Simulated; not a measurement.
# C2HClOS: molecular dynamics, part 2 of 2

The plan is to follow the molecule's vibrations and see whether its bonds hold. The start is relaxed first. Runs: 150 steps of 0.25 fs at constant energy (fourth-order Milne integrator), with velocities drawn for 400 K; 150 steps of 0.5 fs at constant energy, with velocities drawn for 500 K. SMILES of the start: S=C1OC1Cl.

RKS B3LYP/def2-SVP.

## 6. Frames from the trajectory

Extended XYZ, with forces in eV/Å:

```xyz
6
time_fs=4.8 T=199 dE=0.1037
S    -0.696   -1.648    1.574   -0.064   -0.405    0.454
C    -0.382   -0.609    0.425   -0.823   -0.166   -0.061
O    -1.033    0.056   -0.577   -1.143   -0.463    0.044
C     0.327    0.299   -0.394    2.293    0.825   -0.645
Cl    0.825    1.880    0.172   -0.009    0.489    0.294
H     1.028    0.009   -1.189   -0.253   -0.280   -0.087
6
time_fs=9.5 T=61 dE=0.1752
S    -0.697   -1.645    1.571   -0.152   -0.783    0.876
C    -0.362   -0.613    0.440   -0.946    0.540   -0.903
O    -1.026    0.065   -0.580   -1.450   -0.774    0.317
C     0.316    0.308   -0.396    2.394    0.436   -0.283
Cl    0.820    1.871    0.171    0.123    0.867    0.386
H     1.013    0.000   -1.173    0.032   -0.286   -0.393
6
time_fs=14.0 T=186 dE=0.1106
S    -0.699   -1.646    1.573   -0.053   -0.601    0.706
C    -0.360   -0.608    0.440   -0.896    0.945   -1.408
O    -1.035    0.065   -0.578   -0.366   -0.711    0.740
C     0.344    0.322   -0.404    1.101   -0.893   -0.496
Cl    0.816    1.867    0.172    0.327    1.013    0.291
H     0.993   -0.056   -1.217   -0.112    0.247    0.168
6
time_fs=18.8 T=291 dE=0.0562
S    -0.701   -1.650    1.579    0.251    0.277   -0.204
C    -0.373   -0.589    0.418   -0.800   -0.057   -0.406
O    -1.050    0.056   -0.567    0.469   -0.300    0.519
C     0.392    0.324   -0.419   -0.745   -0.945    0.204
Cl    0.813    1.869    0.175    0.440    0.833    0.106
H     0.967   -0.075   -1.252    0.385    0.192   -0.220
6
time_fs=23.5 T=218 dE=0.0939
S    -0.701   -1.653    1.585    0.387    0.927   -0.901
C    -0.400   -0.572    0.389    0.103   -1.593    1.360
O    -1.060    0.044   -0.550    0.148    0.545   -0.746
C     0.429    0.308   -0.433   -0.917   -0.383    0.090
Cl    0.814    1.876    0.179    0.352    0.321   -0.086
H     0.999   -0.047   -1.308   -0.075    0.183    0.283
6
time_fs=28.0 T=116 dE=0.1466
S    -0.699   -1.651    1.584    0.257    0.755   -0.735
C    -0.423   -0.579    0.382    1.028   -1.565    1.398
O    -1.067    0.038   -0.542    0.033    0.880   -1.340
C     0.448    0.288   -0.442   -1.427    0.342    0.872
Cl    0.816    1.884    0.182    0.211   -0.201   -0.207
H     1.027    0.006   -1.325   -0.102   -0.211    0.013
6
time_fs=32.8 T=157 dE=0.1258
S    -0.695   -1.643    1.580   -0.046   -0.210    0.281
C    -0.431   -0.612    0.396    1.004    0.392   -0.751
O    -1.073    0.042   -0.550    0.817    0.186   -0.374
C     0.443    0.271   -0.438   -1.655    0.475    0.905
Cl    0.819    1.892    0.184    0.103   -0.563   -0.236
H     1.032    0.024   -1.332   -0.224   -0.281    0.175
6
time_fs=37.5 T=247 dE=0.0791
S    -0.692   -1.638    1.577   -0.248   -0.904    0.963
C    -0.422   -0.638    0.397    0.477    1.445   -1.511
O    -1.069    0.050   -0.564    0.863   -0.329    0.270
C     0.410    0.264   -0.418   -1.064    0.641    0.285
Cl    0.824    1.896    0.184    0.024   -0.747   -0.214
H     0.996   -0.014   -1.305   -0.051   -0.106    0.207
```

On run 1: The temperature starts at 400 K and averages 189 K in the second half, where it ranges from 116 to 294 K. About half is expected from a start at a minimum: kinetic energy passes into potential energy until both shares match. The total energy strays from its start by at most 0.00 meV/atom, under 0.1 % of the mean kinetic energy, so a step of 0.25 fs is short enough over this time. The bonding pattern survives the run.

## 7. Run 2

150 steps of 0.5 fs at constant energy, with velocities drawn for 500 K, starting from the last frame of an earlier run, with new velocities.

File input.yaml:

```yaml
crystal:
  periodic: [false, false, false]
  atoms:
    - { symbol: S, position_ang: [-0.691891, -1.637609, 1.576702] }
    - { symbol: C, position_ang: [-0.421899, -0.638322, 0.397448] }
    - { symbol: O, position_ang: [-1.068896, 0.049495, -0.563609] }
    - { symbol: C, position_ang: [0.409577, 0.263454, -0.41824] }
    - { symbol: Cl, position_ang: [0.823593, 1.895955, 0.184081] }
    - { symbol: H, position_ang: [0.996085, -0.014434, -1.304697] }
basis:
  gaussian: { orbitals: def2-SVP }
hamiltonian:
  xc: b3lyp
md:
  timestep: 0.5
  n_steps: 150
  ensemble: nve
  temperature: 500.0
  initial_velocities: maxwell_boltzmann
  seed: 860934
```

Run with:

```console
> dft run input.yaml --threads 1 --pin off --max-ram 2048MiB --backend cpu --events-out ev --progress --plain --runs-dir out
```

What it wrote, cut to the lines that bear on the results:

```text
Warning: RAYON_NUM_THREADS=1 ignored (pool sized by the plan → 1); use --threads N
[...]
Functional definition: B3LYP
[...]
873 factors; integrals over basis functions are off by at most 2.6e-4 eV
[...]
mean field -27483.44311228 eV, -1009.9979054296 hartree, gradient 1.9e-5 eV, S^2 0.000000; 0 other end points of the search recorded, 0 dependent functions left out
[...]
reference -27483.44330311 eV, -1009.9979124422 hartree; 27, 27 occupied and 56, 56 virtual orbitals, 873 factors
md step     0: t =     0.00 fs  T =   500.0 K  F+E_penalty+E_count = -27483.44311228 eV  E_kin = 0.258520 eV  conserved = -27483.18459229 eV  (29 SCF iters)
[...]
md step    19: t =     9.50 fs  T =   173.6 K  F+E_penalty+E_count = -27483.27418390 eV  E_kin = 0.089750 eV  conserved = -27483.18443380 eV  (29 SCF iters)
[...]
md step    38: t =    19.00 fs  T =   457.5 K  F+E_penalty+E_count = -27483.42118233 eV  E_kin = 0.236561 eV  conserved = -27483.18462088 eV  (30 SCF iters)
[...]
md step    57: t =    28.50 fs  T =   287.8 K  F+E_penalty+E_count = -27483.33320601 eV  E_kin = 0.148828 eV  conserved = -27483.18437797 eV  (28 SCF iters)
[...]
md step    74: t =    37.00 fs  T =   220.3 K  F+E_penalty+E_count = -27483.29819640 eV  E_kin = 0.113882 eV  conserved = -27483.18431458 eV  (27 SCF iters)
md step    75: t =    37.50 fs  T =   210.7 K  F+E_penalty+E_count = -27483.29324962 eV  E_kin = 0.108958 eV  conserved = -27483.18429129 eV  (27 SCF iters)
```

## 8. The output, continued: dynamics from the last frame of an earlier run

Output, continued, cut to the lines that bear on the results:

```text
md step    76: t =    38.00 fs  T =   205.7 K  F+E_penalty+E_count = -27483.29064318 eV  E_kin = 0.106368 eV  conserved = -27483.18427524 eV  (30 SCF iters)
[...]
md step    94: t =    47.00 fs  T =   405.6 K  F+E_penalty+E_count = -27483.39419840 eV  E_kin = 0.209706 eV  conserved = -27483.18449209 eV  (34 SCF iters)
[...]
md step   112: t =    56.00 fs  T =   348.8 K  F+E_penalty+E_count = -27483.36487179 eV  E_kin = 0.180339 eV  conserved = -27483.18453254 eV  (34 SCF iters)
[...]
md step   130: t =    65.00 fs  T =   191.8 K  F+E_penalty+E_count = -27483.28368366 eV  E_kin = 0.099190 eV  conserved = -27483.18449330 eV  (34 SCF iters)
[...]
md step   148: t =    74.00 fs  T =   562.7 K  F+E_penalty+E_count = -27483.47562229 eV  E_kin = 0.290942 eV  conserved = -27483.18468017 eV  (33 SCF iters)
[...]
md step   149: t =    74.50 fs  T =   571.2 K  F+E_penalty+E_count = -27483.47999399 eV  E_kin = 0.295323 eV  conserved = -27483.18467094 eV  (33 SCF iters)
[...]
md step   150: t =    75.00 fs  T =   572.4 K  F+E_penalty+E_count = -27483.48062489 eV  E_kin = 0.295973 eV  conserved = -27483.18465157 eV  (29 SCF iters)
Total energy: -27483.48081564 eV, -1009.9992910026 hartree
Atom 0 at    -0.703523    -1.663433     1.571839 Å, force     0.152132    -0.041901     0.209233 eV/Å
Atom 1 at    -0.399244    -0.593897     0.427255 Å, force    -0.532309     0.004931    -0.624843 eV/Å
Atom 2 at    -1.082370     0.002771    -0.577336 Å, force     0.931847     0.280482     0.439082 eV/Å
Atom 3 at     0.363728     0.328429    -0.390464 Å, force    -0.271118    -0.215639    -0.073930 eV/Å
Atom 4 at     0.847729     1.902283     0.172695 Å, force    -0.209078     0.251192     0.128012 eV/Å
Atom 5 at     1.007458     0.022388    -1.217889 Å, force    -0.071474    -0.279064    -0.077555 eV/Å
Dipole moment:     0.317093     0.084379    -0.246955 e Å
```

Run time: 7.8 min. Hardware: 1 thread of Arm Neoverse V1, shared host; peak memory 0.16 GiB.

## 9. Frames and traces

The trajectory, every 6 steps (energies from step 0):

```csv
time (fs),T (K),potential energy change (meV/atom),total energy change (meV/atom)
0.0,500,0.0,0.00
3.0,451,4.2,-0.02
6.0,187,27.1,0.06
9.0,151,30.1,0.04
12.0,270,19.9,-0.01
15.0,299,17.4,0.04
18.0,415,7.3,0.01
21.0,481,1.6,-0.01
24.0,353,12.7,0.03
27.0,265,20.3,0.05
30.0,329,14.8,0.02
33.0,348,13.1,0.00
36.0,250,21.6,0.04
39.0,211,25.0,0.05
42.0,329,14.8,0.02
45.0,428,6.2,0.00
48.0,382,10.2,0.03
51.0,376,10.7,0.03
54.0,411,7.7,-0.01
57.0,298,17.5,0.03
60.0,191,26.7,0.05
63.0,202,25.7,0.01
66.0,179,27.7,0.03
69.0,230,23.3,0.06
72.0,459,3.5,0.00
75.0,572,-6.3,-0.01
```

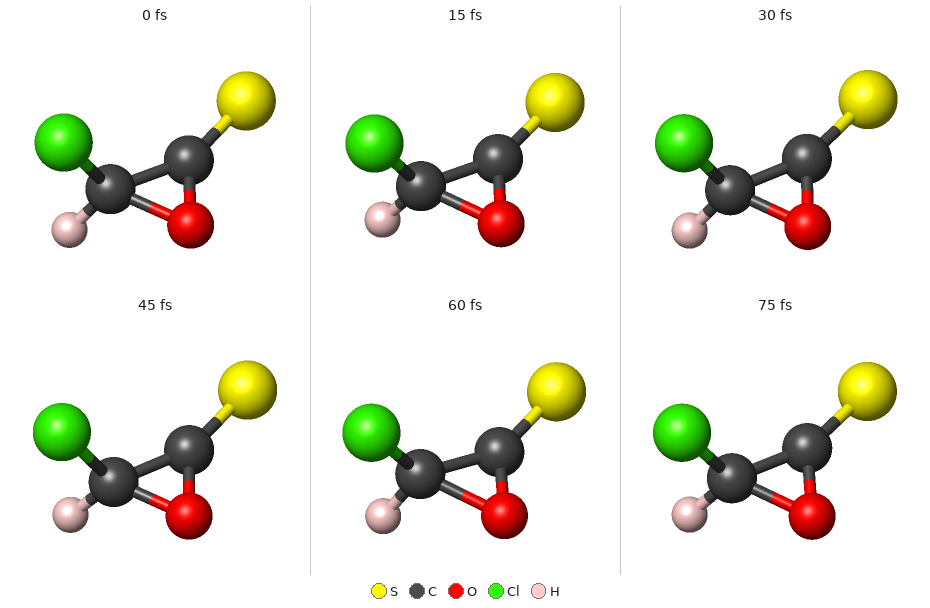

The system at six times, viewed from a chosen angle. Sticks join atoms within a bonding distance in each frame.

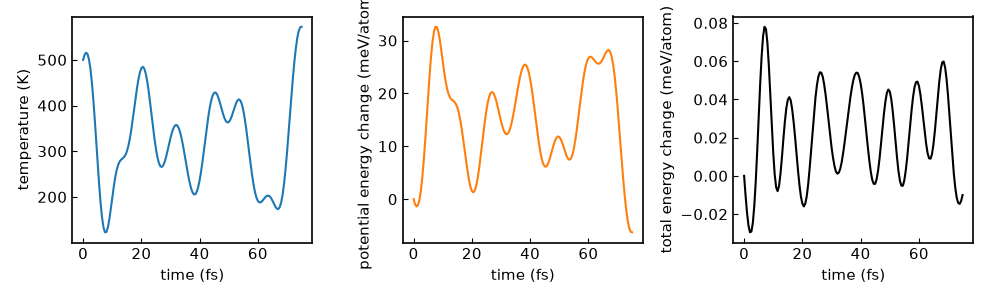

Traces against time; each panel has its own scale.

## 10. Frames from the trajectory

Positions (Å) and forces (eV/Å):

```xyz
6
time_fs=9.5 T=174 dE=0.1689
S    -0.686   -1.615    1.545   -0.334   -1.659    1.695
C    -0.409   -0.623    0.374   -0.131   -0.711    1.995
O    -1.060    0.037   -0.520   -0.836    0.897   -2.118
C     0.388    0.249   -0.364    1.218    1.687   -1.192
Cl    0.817    1.886    0.178    0.089   -0.723   -0.164
H     1.022   -0.186   -1.148   -0.005    0.509   -0.216
6
time_fs=19.0 T=458 dE=0.0219
S    -0.690   -1.638    1.562   -0.167   -0.941    1.038
C    -0.397   -0.603    0.419   -0.300    1.264   -1.383
O    -1.069    0.055   -0.559    1.145   -0.348    0.352
C     0.407    0.320   -0.370   -0.839   -1.392   -0.608
Cl    0.813    1.863    0.169    0.454    1.419    0.565
H     1.060   -0.041   -1.181   -0.293   -0.001    0.036
6
time_fs=28.0 T=277 dE=0.1157
S    -0.698   -1.680    1.600    0.445    1.916   -1.776
C    -0.408   -0.537    0.408   -0.597   -2.752    1.591
O    -1.039    0.064   -0.593   -0.453    0.078    0.221
C     0.387    0.332   -0.414    0.166   -0.139   -0.676
Cl    0.819    1.868    0.171    0.378    1.359    0.456
H     0.986    0.065   -1.292    0.062   -0.461    0.184
6
time_fs=37.5 T=211 dE=0.1499
S    -0.697   -1.684    1.604   -0.166    0.488   -0.346
C    -0.445   -0.599    0.452    1.093    1.231   -2.361
O    -1.024    0.068   -0.608   -0.970   -0.723    1.016
C     0.361    0.312   -0.480   -0.122   -0.936    2.132
Cl    0.833    1.902    0.182    0.005   -0.428   -0.551
H     0.970   -0.097   -1.297    0.160    0.368    0.110
6
time_fs=47.0 T=406 dE=0.0489
S    -0.698   -1.669    1.591    0.064    0.514   -0.665
C    -0.424   -0.623    0.387   -0.341   -1.119    1.573
O    -1.059    0.042   -0.582   -0.601   -0.042   -0.498
C     0.341    0.252   -0.424    1.470    2.022    0.194
Cl    0.848    1.927    0.182   -0.409   -1.304   -0.400
H     1.034   -0.054   -1.213   -0.182   -0.070   -0.203
6
time_fs=56.0 T=349 dE=0.0782
S    -0.699   -1.647    1.569   -0.159   -1.191    1.060
C    -0.415   -0.674    0.373   -0.361    1.880   -0.815
O    -1.111    0.009   -0.566    1.665   -0.159    0.474
C     0.394    0.294   -0.348   -0.874    0.287   -0.861
Cl    0.853    1.924    0.173   -0.322   -0.793    0.084
H     0.978   -0.008   -1.223    0.051   -0.023    0.059
6
time_fs=65.5 T=185 dE=0.1630
S    -0.703   -1.649    1.567    0.155   -0.367    0.082
C    -0.428   -0.638    0.349    0.916   -0.288    2.203
O    -1.101   -0.025   -0.540   -0.302    1.499   -1.671
C     0.408    0.359   -0.331   -0.866   -1.646   -1.126
Cl    0.852    1.906    0.167   -0.063    0.826    0.594
H     0.952    0.026   -1.214    0.160   -0.024   -0.082
6
time_fs=75.0 T=572 dE=-0.0375
S    -0.704   -1.663    1.572    0.152   -0.042    0.209
C    -0.399   -0.594    0.427   -0.532    0.005   -0.625
O    -1.082    0.003   -0.577    0.932    0.281    0.439
C     0.364    0.328   -0.391   -0.271   -0.216   -0.074
Cl    0.848    1.902    0.173   -0.209    0.251    0.128
H     1.008    0.022   -1.218   -0.071   -0.279   -0.078
```

On run 2: The temperature starts at 500 K and averages 320 K in the second half, where it ranges from 173 to 572 K. The total energy strays from its start by at most 0.08 meV/atom, 0.3 % of the mean kinetic energy, so a step of 0.5 fs is short enough over this time. The bonding pattern survives the run.

## 11. Summary of results

This closing draws on all 2 parts.

```
                                 quantity                                    value
                  relaxation of the start                  7 moves, 1.454 eV lower
                            run 1: length                     150 steps of 0.25 fs
  run 1: temperature, first and last step                            400 and 247 K
          run 1: temperature, second half            mean 189 K, from 116 to 294 K
     run 1: potential energy, second half  +18 meV/atom from this run's first step
run 1: largest change of the total energy                            0.00 meV/atom
            run 1: bonds formed or broken                                        0
                            run 2: length                      150 steps of 0.5 fs
  run 2: temperature, first and last step                            500 and 572 K
          run 2: temperature, second half            mean 320 K, from 173 to 572 K
     run 2: potential energy, second half  +16 meV/atom from this run's first step
run 2: largest change of the total energy                            0.08 meV/atom
            run 2: bonds formed or broken                                        0
```

Mean temperatures of the second halves: 189 K, 320 K. No bond formed or broke in any run. 75 fs on 6 atoms is far too short and small for converged averages. The nuclei move classically, without zero-point motion, which matters most for hydrogen.
